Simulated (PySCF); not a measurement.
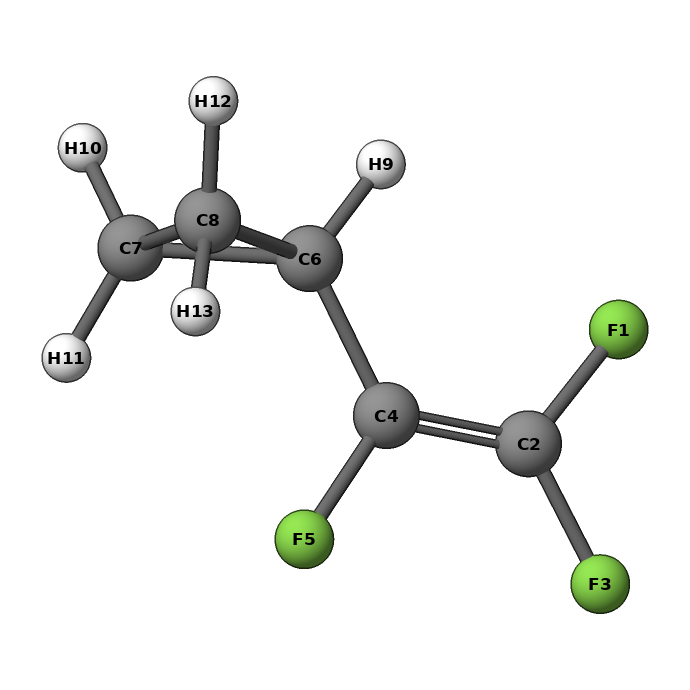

The questions are on IAO charges. The geometry was computed by an optimisation with GFN2-xTB. No frequency run is at hand to confirm it as a minimum. Level of theory: PBE0/pcSseg-1, gas phase (PySCF 2.14.0).

Question: Which atom carries the highest charge (most positive or least negative)?

Answer: C2 (0.49 e).

Question: And the lowest?

Answer: C7, C8 (−0.29 e).

List the IAO charges.

| atom | value (e) |
| --- | --- |
| F1 | −0.25 |
| C2 | 0.49 |
| F3 | −0.24 |
| C4 | 0.20 |
| F5 | −0.27 |
| C6 | −0.16 |
| C7 | −0.29 |
| C8 | −0.29 |
| H9 | 0.17 |
| H10 | 0.16 |
| H11 | 0.16 |
| H12 | 0.16 |
| H13 | 0.16 |

The PBE0/pcSseg-1 NMR shielding run behind this (13 atoms in its input) took 13 s (wall time) on one thread (processor not recorded).
